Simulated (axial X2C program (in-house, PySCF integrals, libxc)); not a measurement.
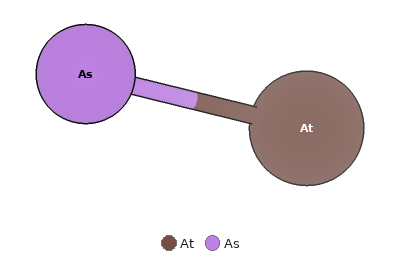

Fig. 1: The molecule at the reference distance of 2.674 Å.

**Run report: AtAs, relativistic diatomic calculation**

System: AtAs, single determinant with M_S = 1 and |Λ| = 0.
Method: B97-3, spin-free X2C-1e, At dyall-v2z, As dyall-v2z (cores contracted) (axial X2C program (in-house, PySCF integrals, libxc)).

**Output**
```
spin-free X2C-1e  B97-3
basis functions 182  fitting functions 1104  grid points 236
iter        total energy     max residual
   1     -25133.768583373     1.43e-01
   2     -25133.769433396     6.76e-03
   3     -25133.769524330     2.00e-02
   4     -25133.769569299     1.32e-03
   5     -25133.769569599     1.57e-04
   6     -25133.769569777     3.73e-04
   7     -25133.769569840     3.02e-05
   8     -25133.769569851     2.29e-05
   9     -25133.769569852     6.16e-06
converged
one-electron -35476.99968510  Coulomb 10292.83727303  exact exchange -133.94883859  xc functional -370.76006812  nuclear repulsion 555.10174893
```

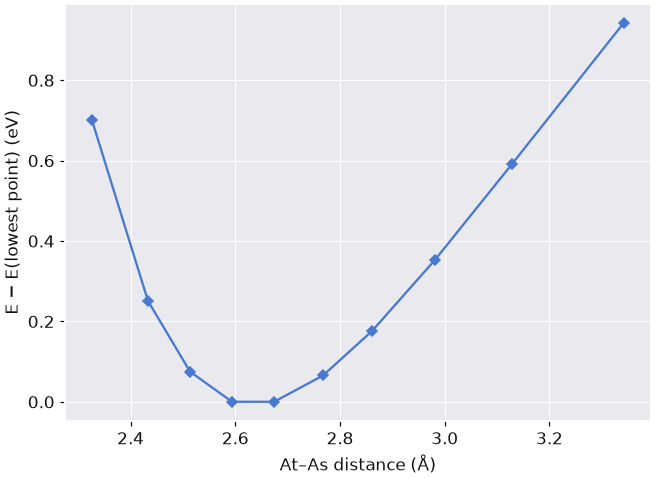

Fig. 2: Energy at 10 bond lengths, for one set of occupations held fixed; the line joins the points. A polynomial of degree 6 through 9 points gives rₑ = 2.633 Å, ωₑ = 219.9 cm⁻¹, ωₑxₑ = 0.77 cm⁻¹ and Bₑ = 0.04403 cm⁻¹. The minimum lies 1.94 eV below At + As, each computed as one determinant at the same level.

**The input**
```
{"zs": [85, 33], "q": 0, "bas": ["dyall-v2z", "dyall-v2z"], "levels": ["PBE0", "HF", "BLYP", "B97-3"], "cc": false, "r0": 2.68, "npts": 10, "nst": 2, "ntry": 6, "opt": {"nrad": 20, "nth": 6}}
```

The line is the task of a batch: nuclear charges, charge, bases, the levels to run, a first guess of the distance and further settings. This report covers B97-3 without spin-orbit coupling. The log is that of the reference distance 2.674 Å.

The run was one of a batch that the task file lists, launched with:
```bash
python <driver script> task.json out
```

**What the run reported**

| quantity | value |
| --- | --- |
| outcome | converged |
| bond length rₑ | 2.633 Å |
| ωₑ | 219.9 cm⁻¹ |
| energy at the minimum | −25133.76986 hartree |
| depth below the fragments | 1.94 eV |
| largest ⟨S²⟩ along the curve | 2.18 |
| hardware | 1 thread of Arm Neoverse N1, 98 GiB of memory available, shared host |
| wall time | 7.8 s |
| peak memory | 0.34 GiB |

**What is odd here**

One thing in this input was made odd on purpose: coarse grid (nrad = 20.0) (nth = 6.0). The program ran to the end. Its numbers are those of the input as typed; this run alone doesn't show how far the oddity moves them.
